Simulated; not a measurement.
# Where La sits on Ir(100)

La atoms on one face of an Ir(100) slab of four planes, one for every four atoms of the outermost plane. The atoms were relaxed with PBE. Deeper planes are drawn paler.

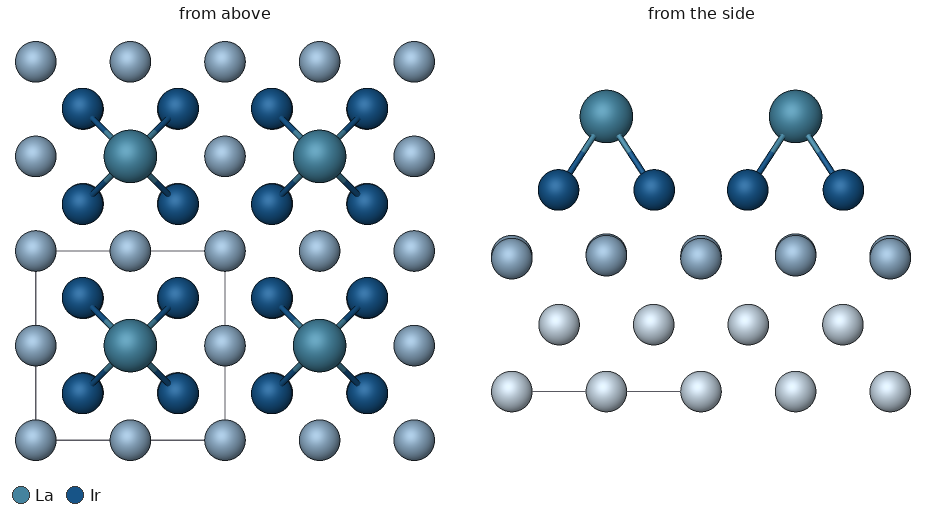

Each La sits in a hollow between four atoms, 2.11 Å above the outermost plane of Ir, with La–Ir distances of 2.87 Å. Whether another site would be lower in energy isn't told by this run.

Run time: 16 min on 4 threads of Arm Neoverse N1, shared host (relaxation of atoms and DOS, PBE, LaIr16, 17 atoms, k-mesh 6×6×1, cutoff 420 eV).
